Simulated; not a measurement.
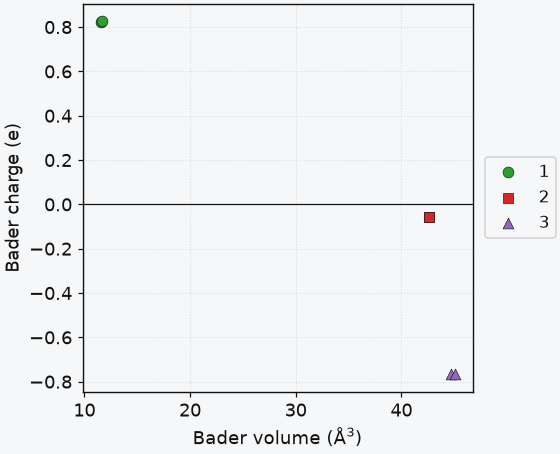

Bader charges of the atoms (positive: electrons lost), against the volumes of their basins.

Calculation on NaSnBi, space group P1 (No. 1), 6 atoms in the cell.

Level of theory: DFT with r2SCAN, PAW plane waves, no spin polarisation, 5×5×2 k mesh, 500 eV cutoff, Fermi-Dirac smearing of 0.1 eV.

Q: Which number is which element?

A: 1 is Na; 2 is Sn; 3 is Bi. The Bader charges are Na +0.82 e, Sn −0.06 e and Bi −0.77 e.

The structure was built from a prototype or by substitution, so it need not be a known phase. The atoms aren't at rest in this cell (largest force 1.2 eV/Å), so the relaxed material can differ. Spin-orbit coupling is left out, which matters for Bi.

The run behind this (6 atoms in its input) took 55 s on 2 threads (processor not recorded). The program was a development build.
